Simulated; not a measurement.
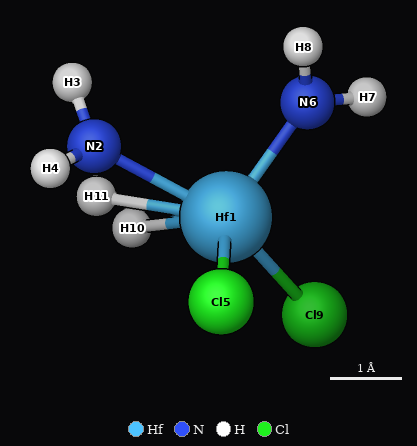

*The starting structure (ball-and-stick view, seen at a tilt; atoms are numbered from 1 in the order of the input). Sticks mark near contacts.*

Bond lengths as drawn: Cl–Hf 2.38 to 2.39 Å, Hf–N 2.00 to 2.18 Å, H–Hf 2.03 to 2.04 Å and H–N 1.02 Å.

HfN2H6Cl2: molecular dynamics (part 1 of 3)

- system: HfN2H6Cl2
- method: RKS PBE0/def2-SVP

It belongs to a series of runs on one base structure; here: dynamics from the highest image of the converged band. Figures and captions count atoms from 1; the log counts them from 0 in places.

Input
```yaml
crystal:
  periodic: [false, false, false]
  atoms:
    - { symbol: Hf, position_ang: [0.224363, -0.174048, -0.005929] }
    - { symbol: "N", position_ang: [0.524751, 0.18114, 2.119424] }
    - { symbol: H, position_ang: [-0.162873, 0.46888, 2.81228] }
    - { symbol: H, position_ang: [1.45906, 0.264858, 2.518102] }
    - { symbol: Cl, position_ang: [2.479616, 0.359853, -0.532065] }
    - { symbol: "N", position_ang: [-1.153511, 1.249943, -0.309914] }
    - { symbol: H, position_ang: [-1.88338, 1.196668, -1.018307] }
    - { symbol: H, position_ang: [-1.135496, 2.18759, 0.086386] }
    - { symbol: Cl, position_ang: [-0.450297, -1.697534, -1.72027] }
    - { symbol: H, position_ang: [-0.39077, -1.721242, 1.162719] }
    - { symbol: H, position_ang: [0.034737, -1.102008, 1.800977] }
basis:
  gaussian: { orbitals: def2-SVP }
hamiltonian:
  xc: pbe0
md:
  timestep: 0.5
  n_steps: 114
  ensemble: nve
  temperature: 300.0
  initial_velocities: maxwell_boltzmann
  seed: 2616
```

Hardware: 4 threads of Intel Xeon @ 2.50GHz (Skylake/Cascade Lake), 16 GiB of memory available, shared host.

Run as:
```bash
dft run input.yaml --threads 4 --pin off --max-ram 5120MiB --backend cpu --events-out ev --progress --plain --runs-dir out
```

What the program printed
```
Engine: dft, x86_64-unknown-linux-gnu
Functional definition: PBE0
  parameter a = 0.25
  parameter kappa = 0.804
  parameter beta = 0.06672455060314922
  exchange = (1 - a)*pbe_x(kappa = kappa, mu = beta*pi^2/3) + a*exact_x
  correlation = pbe_c(beta = beta)
1342 factors; integrals over basis functions are off by at most 3.1e-4 eV
mean field evaluation 1: about -29401.5487 eV, gradient 7.4e1 eV
mean field evaluation 2: about -29366.2617 eV, gradient 1.4e2 eV
mean field evaluation 4: about -29412.4424 eV, gradient 8.0e0 eV
mean field evaluation 8: about -29412.6452 eV, gradient 4.5e-1 eV
mean field evaluation 16: about -29412.6458 eV, gradient 4.2e-5 eV
mean field -29412.64577706 eV, -1080.8947956995 hartree, gradient 4.2e-5 eV, S^2 0.000000; 0 other end points of the search recorded, 0 dependent functions left out
the calculation of the forces begins
reference -29412.64583846 eV, -1080.8947979558 hartree; 33, 33 occupied and 93, 93 virtual orbitals, 1342 factors
md step     0: t =     0.00 fs  T =   300.0 K  F+E_penalty+E_count = -29412.64577706 eV  E_kin = 0.349002 eV  conserved = -29412.29677506 eV  (29 SCF iters)
these checks for a lower state are left out or cut short: starts, cluster_reference, orbital_swaps, neighbouring_geometries, increment
1342 factors; integrals over basis functions are off by at most 3.2e-4 eV
mean field -29412.63739961 eV, -1080.8944878341 hartree, gradient 1.4e-5 eV, S^2 0.000000; 0 other end points of the search recorded, 0 dependent functions left out
the calculation of the forces begins
reference -29412.63746099 eV, -1080.8944900897 hartree; 33, 33 occupied and 93, 93 virtual orbitals, 1342 factors
md step     1: t =     0.50 fs  T =   293.0 K  F+E_penalty+E_count = -29412.63739961 eV  E_kin = 0.340861 eV  conserved = -29412.29653841 eV  (33 SCF iters)
[... from here on the SCF iterations and repeated set-up lines of each step are left out, up to the last step ...]
md step     2: t =     1.00 fs  T =   274.5 K  F+E_penalty+E_count = -29412.61545774 eV  E_kin = 0.319394 eV  conserved = -29412.29606413 eV  (33 SCF iters)
md step     3: t =     1.50 fs  T =   250.7 K  F+E_penalty+E_count = -29412.58720473 eV  E_kin = 0.291660 eV  conserved = -29412.29554434 eV  (33 SCF iters)
md step     4: t =     2.00 fs  T =   228.3 K  F+E_penalty+E_count = -29412.56074959 eV  E_kin = 0.265609 eV  conserved = -29412.29514095 eV  (33 SCF iters)
md step     5: t =     2.50 fs  T =   212.8 K  F+E_penalty+E_count = -29412.54245636 eV  E_kin = 0.247502 eV  conserved = -29412.29495458 eV  (33 SCF iters)
md step     6: t =     3.00 fs  T =   206.5 K  F+E_penalty+E_count = -29412.53528698 eV  E_kin = 0.240268 eV  conserved = -29412.29501924 eV  (33 SCF iters)
md step     7: t =     3.50 fs  T =   208.8 K  F+E_penalty+E_count = -29412.53822829 eV  E_kin = 0.242923 eV  conserved = -29412.29530506 eV  (33 SCF iters)
md step     8: t =     4.00 fs  T =   215.8 K  F+E_penalty+E_count = -29412.54680140 eV  E_kin = 0.251086 eV  conserved = -29412.29571565 eV  (34 SCF iters)
md step     9: t =     4.50 fs  T =   222.2 K  F+E_penalty+E_count = -29412.55464132 eV  E_kin = 0.258545 eV  conserved = -29412.29609655 eV  (34 SCF iters)
md step    10: t =     5.00 fs  T =   223.2 K  F+E_penalty+E_count = -29412.55597854 eV  E_kin = 0.259712 eV  conserved = -29412.29626648 eV  (34 SCF iters)
md step    11: t =     5.50 fs  T =   216.9 K  F+E_penalty+E_count = -29412.54844775 eV  E_kin = 0.252354 eV  conserved = -29412.29609332 eV  (34 SCF iters)
md step    12: t =     6.00 fs  T =   205.8 K  F+E_penalty+E_count = -29412.53501560 eV  E_kin = 0.239418 eV  conserved = -29412.29559716 eV  (33 SCF iters)
md step    13: t =     6.50 fs  T =   196.4 K  F+E_penalty+E_count = -29412.52350826 eV  E_kin = 0.228504 eV  conserved = -29412.29500470 eV  (33 SCF iters)
md step    14: t =     7.00 fs  T =   196.3 K  F+E_penalty+E_count = -29412.52305822 eV  E_kin = 0.228399 eV  conserved = -29412.29465911 eV  (34 SCF iters)
md step    15: t =     7.50 fs  T =   209.9 K  F+E_penalty+E_count = -29412.53893799 eV  E_kin = 0.244146 eV  conserved = -29412.29479231 eV  (34 SCF iters)
md step    16: t =     8.00 fs  T =   235.3 K  F+E_penalty+E_count = -29412.56912616 eV  E_kin = 0.273781 eV  conserved = -29412.29534484 eV  (34 SCF iters)
md step    17: t =     8.50 fs  T =   265.8 K  F+E_penalty+E_count = -29412.60521031 eV  E_kin = 0.309201 eV  conserved = -29412.29600926 eV  (30 SCF iters)
md step    18: t =     9.00 fs  T =   292.7 K  F+E_penalty+E_count = -29412.63699231 eV  E_kin = 0.340534 eV  conserved = -29412.29645784 eV  (33 SCF iters)
md step    19: t =     9.50 fs  T =   310.3 K  F+E_penalty+E_count = -29412.65750481 eV  E_kin = 0.360965 eV  conserved = -29412.29653997 eV  (33 SCF iters)
md step    20: t =    10.00 fs  T =   317.3 K  F+E_penalty+E_count = -29412.66548032 eV  E_kin = 0.369163 eV  conserved = -29412.29631697 eV  (31 SCF iters)
md step    21: t =    10.50 fs  T =   316.9 K  F+E_penalty+E_count = -29412.66461620 eV  E_kin = 0.368641 eV  conserved = -29412.29597538 eV  (31 SCF iters)
md step    22: t =    11.00 fs  T =   313.9 K  F+E_penalty+E_count = -29412.66083899 eV  E_kin = 0.365122 eV  conserved = -29412.29571731 eV  (32 SCF iters)
md step    23: t =    11.50 fs  T =   312.5 K  F+E_penalty+E_count = -29412.65922849 eV  E_kin = 0.363548 eV  conserved = -29412.29568065 eV  (32 SCF iters)
md step    24: t =    12.00 fs  T =   314.6 K  F+E_penalty+E_count = -29412.66189314 eV  E_kin = 0.366011 eV  conserved = -29412.29588228 eV  (32 SCF iters)
md step    25: t =    12.50 fs  T =   319.3 K  F+E_penalty+E_count = -29412.66767587 eV  E_kin = 0.371491 eV  conserved = -29412.29618487 eV  (32 SCF iters)
md step    26: t =    13.00 fs  T =   324.8 K  F+E_penalty+E_count = -29412.67413115 eV  E_kin = 0.377805 eV  conserved = -29412.29632629 eV  (32 SCF iters)
md step    27: t =    13.50 fs  T =   331.0 K  F+E_penalty+E_count = -29412.68117326 eV  E_kin = 0.385085 eV  conserved = -29412.29608868 eV  (32 SCF iters)
md step    28: t =    14.00 fs  T =   342.4 K  F+E_penalty+E_count = -29412.69383951 eV  E_kin = 0.398273 eV  conserved = -29412.29556638 eV  (32 SCF iters)
md step    29: t =    14.50 fs  T =   365.6 K  F+E_penalty+E_count = -29412.72054307 eV  E_kin = 0.425316 eV  conserved = -29412.29522743 eV  (32 SCF iters)
md step    30: t =    15.00 fs  T =   404.8 K  F+E_penalty+E_count = -29412.76637690 eV  E_kin = 0.470877 eV  conserved = -29412.29549986 eV  (32 SCF iters)
md step    31: t =    15.50 fs  T =   456.4 K  F+E_penalty+E_count = -29412.82729304 eV  E_kin = 0.531003 eV  conserved = -29412.29628966 eV  (32 SCF iters)
md step    32: t =    16.00 fs  T =   510.9 K  F+E_penalty+E_count = -29412.89150061 eV  E_kin = 0.594384 eV  conserved = -29412.29711708 eV  (32 SCF iters)
md step    33: t =    16.50 fs  T =   557.5 K  F+E_penalty+E_count = -29412.94620309 eV  E_kin = 0.648547 eV  conserved = -29412.29765562 eV  (32 SCF iters)
md step    34: t =    17.00 fs  T =   588.5 K  F+E_penalty+E_count = -29412.98247848 eV  E_kin = 0.684575 eV  conserved = -29412.29790374 eV  (32 SCF iters)
md step    35: t =    17.50 fs  T =   599.9 K  F+E_penalty+E_count = -29412.99577566 eV  E_kin = 0.697844 eV  conserved = -29412.29793152 eV  (31 SCF iters)
md step    36: t =    18.00 fs  T =   591.0 K  F+E_penalty+E_count = -29412.98521774 eV  E_kin = 0.687513 eV  conserved = -29412.29770434 eV  (29 SCF iters)
md step    37: t =    18.50 fs  T =   564.7 K  F+E_penalty+E_count = -29412.95414223 eV  E_kin = 0.656976 eV  conserved = -29412.29716580 eV  (32 SCF iters)
md step    38: t =    19.00 fs  T =   528.2 K  F+E_penalty+E_count = -29412.91086111 eV  E_kin = 0.614491 eV  conserved = -29412.29637041 eV  (32 SCF iters)
md step    39: t =    19.50 fs  T =   491.9 K  F+E_penalty+E_count = -29412.86776836 eV  E_kin = 0.572263 eV  conserved = -29412.29550523 eV  (33 SCF iters)
md step    40: t =    20.00 fs  T =   467.3 K  F+E_penalty+E_count = -29412.83842222 eV  E_kin = 0.543601 eV  conserved = -29412.29482081 eV  (33 SCF iters)
md step    41: t =    20.50 fs  T =   463.4 K  F+E_penalty+E_count = -29412.83359744 eV  E_kin = 0.539044 eV  conserved = -29412.29455307 eV  (33 SCF iters)
md step    42: t =    21.00 fs  T =   483.7 K  F+E_penalty+E_count = -29412.85755023 eV  E_kin = 0.562684 eV  conserved = -29412.29486673 eV  (33 SCF iters)
md step    43: t =    21.50 fs  T =   524.1 K  F+E_penalty+E_count = -29412.90547668 eV  E_kin = 0.609677 eV  conserved = -29412.29579982 eV  (33 SCF iters)
md step    44: t =    22.00 fs  T =   572.4 K  F+E_penalty+E_count = -29412.96312112 eV  E_kin = 0.665944 eV  conserved = -29412.29717759 eV  (32 SCF iters)
md step    45: t =    22.50 fs  T =   611.5 K  F+E_penalty+E_count = -29413.00984795 eV  E_kin = 0.711337 eV  conserved = -29412.29851127 eV  (32 SCF iters)
md step    46: t =    23.00 fs  T =   625.3 K  F+E_penalty+E_count = -29413.02646169 eV  E_kin = 0.727436 eV  conserved = -29412.29902543 eV  (32 SCF iters)
md step    47: t =    23.50 fs  T =   609.2 K  F+E_penalty+E_count = -29413.00680420 eV  E_kin = 0.708722 eV  conserved = -29412.29808182 eV  (31 SCF iters)
md step    48: t =    24.00 fs  T =   576.3 K  F+E_penalty+E_count = -29412.96640383 eV  E_kin = 0.670422 eV  conserved = -29412.29598189 eV  (32 SCF iters)
md step    49: t =    24.50 fs  T =   552.5 K  F+E_penalty+E_count = -29412.93701465 eV  E_kin = 0.642791 eV  conserved = -29412.29422400 eV  (32 SCF iters)
md step    50: t =    25.00 fs  T =   559.2 K  F+E_penalty+E_count = -29412.94478001 eV  E_kin = 0.650572 eV  conserved = -29412.29420766 eV  (31 SCF iters)
md step    51: t =    25.50 fs  T =   597.1 K  F+E_penalty+E_count = -29412.99039881 eV  E_kin = 0.694677 eV  conserved = -29412.29572227 eV  (32 SCF iters)
md step    52: t =    26.00 fs  T =   648.2 K  F+E_penalty+E_count = -29413.05152906 eV  E_kin = 0.754088 eV  conserved = -29412.29744101 eV  (32 SCF iters)
md step    53: t =    26.50 fs  T =   690.2 K  F+E_penalty+E_count = -29413.10137828 eV  E_kin = 0.802941 eV  conserved = -29412.29843752 eV  (32 SCF iters)
md step    54: t =    27.00 fs  T =   708.7 K  F+E_penalty+E_count = -29413.12302053 eV  E_kin = 0.824418 eV  conserved = -29412.29860269 eV  (32 SCF iters)
md step    55: t =    27.50 fs  T =   699.8 K  F+E_penalty+E_count = -29413.11228803 eV  E_kin = 0.814118 eV  conserved = -29412.29817030 eV  (30 SCF iters)
md step    56: t =    28.00 fs  T =   668.3 K  F+E_penalty+E_count = -29413.07488811 eV  E_kin = 0.777513 eV  conserved = -29412.29737534 eV  (32 SCF iters)
md step    57: t =    28.50 fs  T =   624.4 K  F+E_penalty+E_count = -29413.02280975 eV  E_kin = 0.726391 eV  conserved = -29412.29641905 eV  (33 SCF iters)
md step    58: t =    29.00 fs  T =   580.6 K  F+E_penalty+E_count = -29412.97097066 eV  E_kin = 0.675462 eV  conserved = -29412.29550859 eV  (33 SCF iters)
md step    59: t =    29.50 fs  T =   549.2 K  F+E_penalty+E_count = -29412.93375649 eV  E_kin = 0.638901 eV  conserved = -29412.29485577 eV  (33 SCF iters)
md step    60: t =    30.00 fs  T =   538.9 K  F+E_penalty+E_count = -29412.92152100 eV  E_kin = 0.626868 eV  conserved = -29412.29465347 eV  (33 SCF iters)
md step    61: t =    30.50 fs  T =   552.2 K  F+E_penalty+E_count = -29412.93747440 eV  E_kin = 0.642431 eV  conserved = -29412.29504308 eV  (32 SCF iters)
md step    62: t =    31.00 fs  T =   584.1 K  F+E_penalty+E_count = -29412.97555110 eV  E_kin = 0.679492 eV  conserved = -29412.29605897 eV  (32 SCF iters)
md step    63: t =    31.50 fs  T =   621.2 K  F+E_penalty+E_count = -29413.02019665 eV  E_kin = 0.722671 eV  conserved = -29412.29752537 eV  (32 SCF iters)
md step    64: t =    32.00 fs  T =   645.3 K  F+E_penalty+E_count = -29413.04964202 eV  E_kin = 0.750718 eV  conserved = -29412.29892413 eV  (32 SCF iters)
md step    65: t =    32.50 fs  T =   640.4 K  F+E_penalty+E_count = -29413.04435732 eV  E_kin = 0.744954 eV  conserved = -29412.29940347 eV  (32 SCF iters)
md step    66: t =    33.00 fs  T =   603.1 K  F+E_penalty+E_count = -29412.99984132 eV  E_kin = 0.701588 eV  conserved = -29412.29825299 eV  (32 SCF iters)
md step    67: t =    33.50 fs  T =   550.3 K  F+E_penalty+E_count = -29412.93603968 eV  E_kin = 0.640187 eV  conserved = -29412.29585288 eV  (32 SCF iters)
md step    68: t =    34.00 fs  T =   512.5 K  F+E_penalty+E_count = -29412.89019541 eV  E_kin = 0.596240 eV  conserved = -29412.29395584 eV  (32 SCF iters)
md step    69: t =    34.50 fs  T =   513.1 K  F+E_penalty+E_count = -29412.89095919 eV  E_kin = 0.596870 eV  conserved = -29412.29408906 eV  (32 SCF iters)
md step    70: t =    35.00 fs  T =   550.8 K  F+E_penalty+E_count = -29412.93662557 eV  E_kin = 0.640792 eV  conserved = -29412.29583355 eV  (32 SCF iters)
md step    71: t =    35.50 fs  T =   604.2 K  F+E_penalty+E_count = -29413.00056097 eV  E_kin = 0.702937 eV  conserved = -29412.29762364 eV  (32 SCF iters)
md step    72: t =    36.00 fs  T =   649.1 K  F+E_penalty+E_count = -29413.05362418 eV  E_kin = 0.755079 eV  conserved = -29412.29854523 eV  (32 SCF iters)
md step    73: t =    36.50 fs  T =   670.7 K  F+E_penalty+E_count = -29413.07888790 eV  E_kin = 0.780258 eV  conserved = -29412.29862979 eV  (32 SCF iters)
md step    74: t =    37.00 fs  T =   665.8 K  F+E_penalty+E_count = -29413.07273140 eV  E_kin = 0.774542 eV  conserved = -29412.29818958 eV  (30 SCF iters)
md step    75: t =    37.50 fs  T =   638.9 K  F+E_penalty+E_count = -29413.04066904 eV  E_kin = 0.743218 eV  conserved = -29412.29745143 eV  (31 SCF iters)
md step    76: t =    38.00 fs  T =   599.2 K  F+E_penalty+E_count = -29412.99367036 eV  E_kin = 0.697096 eV  conserved = -29412.29657467 eV  (32 SCF iters)
md step    77: t =    38.50 fs  T =   558.4 K  F+E_penalty+E_count = -29412.94531185 eV  E_kin = 0.649579 eV  conserved = -29412.29573264 eV  (32 SCF iters)
md step    78: t =    39.00 fs  T =   527.5 K  F+E_penalty+E_count = -29412.90878281 eV  E_kin = 0.613655 eV  conserved = -29412.29512746 eV  (32 SCF iters)
md step    79: t =    39.50 fs  T =   514.5 K  F+E_penalty+E_count = -29412.89354604 eV  E_kin = 0.598585 eV  conserved = -29412.29496107 eV  (32 SCF iters)
md step    80: t =    40.00 fs  T =   521.6 K  F+E_penalty+E_count = -29412.90214287 eV  E_kin = 0.606761 eV  conserved = -29412.29538144 eV  (32 SCF iters)
md step    81: t =    40.50 fs  T =   543.0 K  F+E_penalty+E_count = -29412.92803616 eV  E_kin = 0.631639 eV  conserved = -29412.29639739 eV  (32 SCF iters)
md step    82: t =    41.00 fs  T =   565.7 K  F+E_penalty+E_count = -29412.95584697 eV  E_kin = 0.658090 eV  conserved = -29412.29775662 eV  (32 SCF iters)
md step    83: t =    41.50 fs  T =   573.3 K  F+E_penalty+E_count = -29412.96576238 eV  E_kin = 0.666913 eV  conserved = -29412.29884982 eV  (32 SCF iters)
md step    84: t =    42.00 fs  T =   553.8 K  F+E_penalty+E_count = -29412.94312974 eV  E_kin = 0.644263 eV  conserved = -29412.29886628 eV  (32 SCF iters)
md step    85: t =    42.50 fs  T =   509.5 K  F+E_penalty+E_count = -29412.89021691 eV  E_kin = 0.592777 eV  conserved = -29412.29743944 eV  (32 SCF iters)
md step    86: t =    43.00 fs  T =   459.9 K  F+E_penalty+E_count = -29412.83040963 eV  E_kin = 0.535012 eV  conserved = -29412.29539804 eV  (32 SCF iters)
md step    87: t =    43.50 fs  T =   430.5 K  F+E_penalty+E_count = -29412.79511359 eV  E_kin = 0.500764 eV  conserved = -29412.29434947 eV  (32 SCF iters)
md step    88: t =    44.00 fs  T =   434.6 K  F+E_penalty+E_count = -29412.80053141 eV  E_kin = 0.505568 eV  conserved = -29412.29496305 eV  (32 SCF iters)
md step    89: t =    44.50 fs  T =   465.5 K  F+E_penalty+E_count = -29412.83790656 eV  E_kin = 0.541581 eV  conserved = -29412.29632591 eV  (32 SCF iters)
md step    90: t =    45.00 fs  T =   506.0 K  F+E_penalty+E_count = -29412.88595363 eV  E_kin = 0.588643 eV  conserved = -29412.29731067 eV  (31 SCF iters)
md step    91: t =    45.50 fs  T =   541.4 K  F+E_penalty+E_count = -29412.92749430 eV  E_kin = 0.629844 eV  conserved = -29412.29765023 eV  (32 SCF iters)
md step    92: t =    46.00 fs  T =   564.9 K  F+E_penalty+E_count = -29412.95475142 eV  E_kin = 0.657134 eV  conserved = -29412.29761769 eV  (32 SCF iters)
md step    93: t =    46.50 fs  T =   575.0 K  F+E_penalty+E_count = -29412.96633937 eV  E_kin = 0.668915 eV  conserved = -29412.29742463 eV  (30 SCF iters)
md step    94: t =    47.00 fs  T =   573.5 K  F+E_penalty+E_count = -29412.96425647 eV  E_kin = 0.667167 eV  conserved = -29412.29708954 eV  (32 SCF iters)
md step    95: t =    47.50 fs  T =   564.5 K  F+E_penalty+E_count = -29412.95331629 eV  E_kin = 0.656721 eV  conserved = -29412.29659522 eV  (32 SCF iters)
md step    96: t =    48.00 fs  T =   554.5 K  F+E_penalty+E_count = -29412.94109043 eV  E_kin = 0.645067 eV  conserved = -29412.29602343 eV  (32 SCF iters)
md step    97: t =    48.50 fs  T =   550.9 K  F+E_penalty+E_count = -29412.93644811 eV  E_kin = 0.640882 eV  conserved = -29412.29556607 eV  (32 SCF iters)
md step    98: t =    49.00 fs  T =   559.6 K  F+E_penalty+E_count = -29412.94649145 eV  E_kin = 0.651038 eV  conserved = -29412.29545325 eV  (32 SCF iters)
md step    99: t =    49.50 fs  T =   582.1 K  F+E_penalty+E_count = -29412.97299827 eV  E_kin = 0.677149 eV  conserved = -29412.29584926 eV  (32 SCF iters)
md step   100: t =    50.00 fs  T =   613.1 K  F+E_penalty+E_count = -29413.01000317 eV  E_kin = 0.713257 eV  conserved = -29412.29674573 eV  (31 SCF iters)
md step   101: t =    50.50 fs  T =   641.6 K  F+E_penalty+E_count = -29413.04421424 eV  E_kin = 0.746357 eV  conserved = -29412.29785713 eV  (32 SCF iters)
md step   102: t =    51.00 fs  T =   654.2 K  F+E_penalty+E_count = -29413.05970176 eV  E_kin = 0.761093 eV  conserved = -29412.29860838 eV  (32 SCF iters)
md step   103: t =    51.50 fs  T =   643.2 K  F+E_penalty+E_count = -29413.04666709 eV  E_kin = 0.748273 eV  conserved = -29412.29839445 eV  (32 SCF iters)
md step   104: t =    52.00 fs  T =   612.7 K  F+E_penalty+E_count = -29413.00996705 eV  E_kin = 0.712793 eV  conserved = -29412.29717418 eV  (31 SCF iters)
md step   105: t =    52.50 fs  T =   578.5 K  F+E_penalty+E_count = -29412.96885612 eV  E_kin = 0.673019 eV  conserved = -29412.29583749 eV  (32 SCF iters)
md step   106: t =    53.00 fs  T =   557.2 K  F+E_penalty+E_count = -29412.94368381 eV  E_kin = 0.648210 eV  conserved = -29412.29547385 eV  (32 SCF iters)
md step   107: t =    53.50 fs  T =   553.8 K  F+E_penalty+E_count = -29412.94039594 eV  E_kin = 0.644267 eV  conserved = -29412.29612896 eV  (33 SCF iters)
md step   108: t =    54.00 fs  T =   561.1 K  F+E_penalty+E_count = -29412.94961017 eV  E_kin = 0.652720 eV  conserved = -29412.29689034 eV  (33 SCF iters)
md step   109: t =    54.50 fs  T =   569.1 K  F+E_penalty+E_count = -29412.95922163 eV  E_kin = 0.662096 eV  conserved = -29412.29712519 eV  (33 SCF iters)
md step   110: t =    55.00 fs  T =   573.3 K  F+E_penalty+E_count = -29412.96395933 eV  E_kin = 0.666977 eV  conserved = -29412.29698264 eV  (33 SCF iters)
md step   111: t =    55.50 fs  T =   573.7 K  F+E_penalty+E_count = -29412.96422208 eV  E_kin = 0.667361 eV  conserved = -29412.29686108 eV  (33 SCF iters)
md step   112: t =    56.00 fs  T =   570.7 K  F+E_penalty+E_count = -29412.96078875 eV  E_kin = 0.663898 eV  conserved = -29412.29689110 eV  (30 SCF iters)
md step   113: t =    56.50 fs  T =   563.8 K  F+E_penalty+E_count = -29412.95282826 eV  E_kin = 0.655911 eV  conserved = -29412.29691689 eV  (33 SCF iters)
these checks for a lower state are left out or cut short: starts, cluster_reference, orbital_swaps, neighbouring_geometries, increment
1342 factors; integrals over basis functions are off by at most 7.4e-4 eV
mean field evaluation 928: about -29412.9399 eV, gradient 4.0e-4 eV
mean field -29412.93990209 eV, -1080.9056045949 hartree, gradient 1.4e-5 eV, S^2 0.000000; 0 other end points of the search recorded, 0 dependent functions left out
the calculation of the forces begins
reference -29412.93996496 eV, -1080.9056069055 hartree; 33, 33 occupied and 93, 93 virtual orbitals, 1342 factors
1342 factors; integrals over basis functions are off by at most 7.4e-4 eV
mean field -29412.93990209 eV, -1080.9056045949 hartree, gradient 1.4e-5 eV, S^2 0.000000; 1 other end points of the search recorded, 0 dependent functions left out
the calculation of the forces begins
reference -29412.93996496 eV, -1080.9056069055 hartree; 33, 33 occupied and 93, 93 virtual orbitals, 1342 factors
md step   114: t =    57.00 fs  T =   552.8 K  F+E_penalty+E_count = -29412.93990209 eV  E_kin = 0.643149 eV  conserved = -29412.29675346 eV  (30 SCF iters)
```

The PBE0/def2-SVP dynamics run behind this (11 atoms in its input) took 7.8 min on 4 threads of Intel Xeon Platinum 8259CL (Skylake/Cascade Lake). The machine was shared, so the time is rough. The program was a development build.
